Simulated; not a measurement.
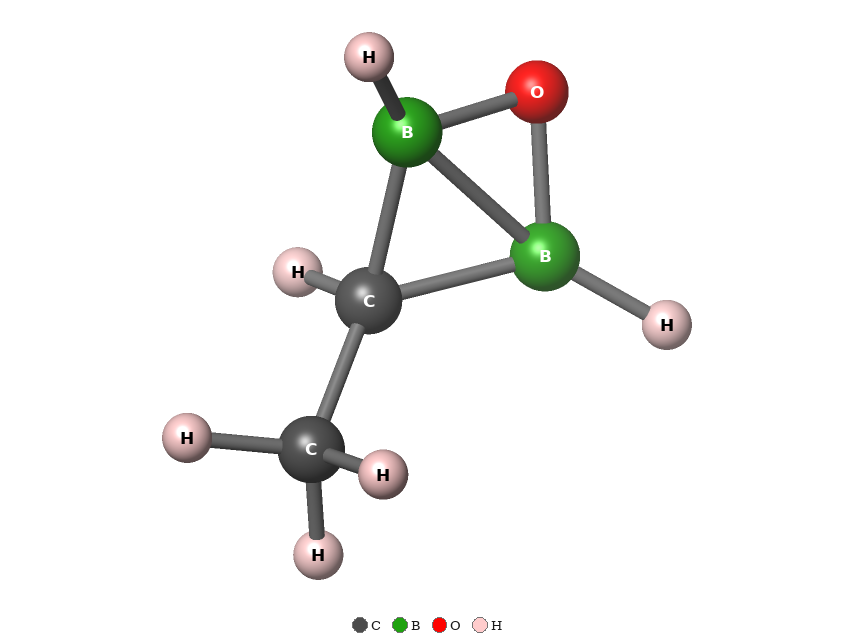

The picture shows the input geometry.

Input file:

```yaml
crystal:
  periodic: [false, false, false]
  atoms:
    - {symbol: C, position_ang: [-1.189726, 0.379576, 0.763424]}
    - {symbol: C, position_ang: [0.145045, -0.187692, 0.341255]}
    - {symbol: B, position_ang: [1.305332, 0.545012, -0.430781]}
    - {symbol: O, position_ang: [1.736064, -0.526811, -1.210113]}
    - {symbol: B, position_ang: [0.469500, -1.041852, -0.940867]}
    - {symbol: H, position_ang: [-1.082786, 1.100596, 1.577837]}
    - {symbol: H, position_ang: [-1.871226, -0.403333, 1.105675]}
    - {symbol: H, position_ang: [-1.682568, 0.897306, -0.062768]}
    - {symbol: H, position_ang: [0.660815, -0.719769, 1.153685]}
    - {symbol: H, position_ang: [1.690868, 1.664622, -0.586833]}
    - {symbol: H, position_ang: [-0.115918, -1.764856, -1.689916]}
basis:
  gaussian: {orbitals: "6-31G*"}
hamiltonian: {xc: {name: revPBE}, dispersion: d3bjatm}
md: {timestep: 0.5 fs, n_steps: 50, ensemble: nve, temperature: 700, initial_velocities: maxwell_boltzmann, seed: 751}
```

It was started with:

```sh
dft run in.yaml --threads 2 --pin off --events-out ev --progress --plain --max-ram 4352MiB
```

Result (its end):

```
mean field -5570.55096271 eV, -204.7139720247 hartree, gradient 2.2e-5 eV, S^2 0.000000; 1 other end points of the search recorded, 0 dependent functions left out
the calculation of the forces begins
reference -5570.55099292 eV, -204.7139731346 hartree; 18, 18 occupied and 69, 69 virtual orbitals, 1015 factors
md step    50: t =    25.00 fs  T =   377.5 K  F+E_penalty+E_count = -5571.03738688 eV  E_kin = 0.439112 eV  conserved = -5570.59827522 eV  (29 SCF iters, 3 dispersion substeps)
Total energy: -5571.03741708 eV, -204.7318488930 hartree
Atom 0 at    -1.272997     0.330370     0.835968 Å, force     1.035618     1.152131     1.261628 eV/Å
Atom 1 at     0.080554    -0.157914     0.315359 Å, force     0.301698     0.392848    -0.756450 eV/Å
Atom 2 at     1.411926     0.523030    -0.495558 Å, force    -1.501606    -0.651879     1.284470 eV/Å
Atom 3 at     1.796587    -0.579957    -1.194942 Å, force     0.986402    -0.238132    -0.185173 eV/Å
Atom 4 at     0.442878    -0.943086    -0.973311 Å, force    -0.931363    -0.470460    -0.333558 eV/Å
Atom 5 at    -1.294042     1.411189     1.197936 Å, force     0.169978    -0.792619    -0.650420 eV/Å
Atom 6 at    -1.627976    -0.225735     1.719472 Å, force     0.247086    -0.340756    -0.006321 eV/Å
Atom 7 at    -1.997293     0.181478     0.088090 Å, force    -1.445682     0.084560    -1.308395 eV/Å
Atom 8 at     0.683173    -0.502307     1.136046 Å, force     0.816288    -0.507739     0.796453 eV/Å
Atom 9 at     1.897746     1.555626    -0.464533 Å, force     0.716232     1.527972    -0.196359 eV/Å
Atom 10 at    -0.120008    -1.394105    -1.933339 Å, force    -0.394649    -0.155927     0.094127 eV/Å
Dipole moment:    -0.123579     0.093354     0.220646 e Å
```

The calculation finished and met its thresholds.

The calculation behind this (11 atoms in its input) took 64 s on 2 threads of Intel Xeon at 2.8 GHz. The host was shared, so the time is rough. The program was a development build.
